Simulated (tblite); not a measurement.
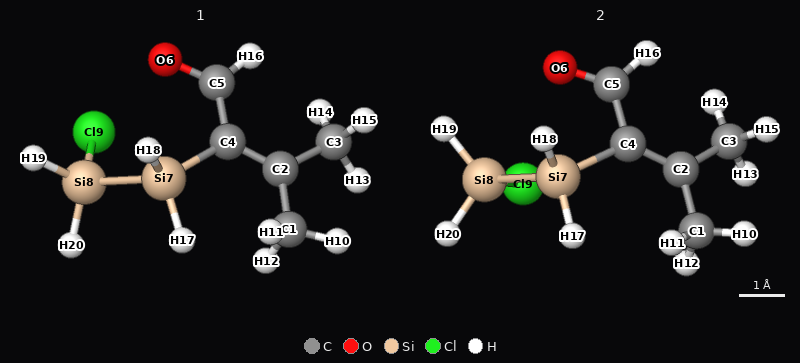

Two geometries of C$_{5}$H$_{11}$ClOSi$_{2}$, drawn at one scale. One is the start of a relaxation, the other its converged end. The picture is a ball-and-stick view, seen at a tilt.

All numbers below come from GFN2-xTB geometry optimisation, gas phase in tblite 0.8.0. 

**Which of the two is the end point?**

Structure 2 is the relaxed one. The atom that moves furthest after the best rigid fit is Cl9 (1.34 Å). Largest moves by element: Cl 1.34 Å, H 1.14 Å, O 0.43 Å, C 0.41 Å, Si 0.25 Å. Among the contacts that change: O6–Si7 2.977 → 2.705 Å, Si7–Si8 2.219 → 2.313 Å, Si8–Cl9 2.101 → 2.035 Å, C4–Si7 1.845 → 1.906 Å. Bond angles that change, for instance: C5–C4–Si7 116.7° → 105.5°, C2–C4–Si7 119.8° → 130.2°, Si7–Si8–H19 107.5° → 116.2°. Among other motions, groups turn about Si7–Si8 by about 30°, C1–C2 by about 20°. After 115 geometry steps the energy has fallen by 74.4 kJ/mol. Cost: 1.3 s on 1 thread of Arm Neoverse V1, on a shared host.
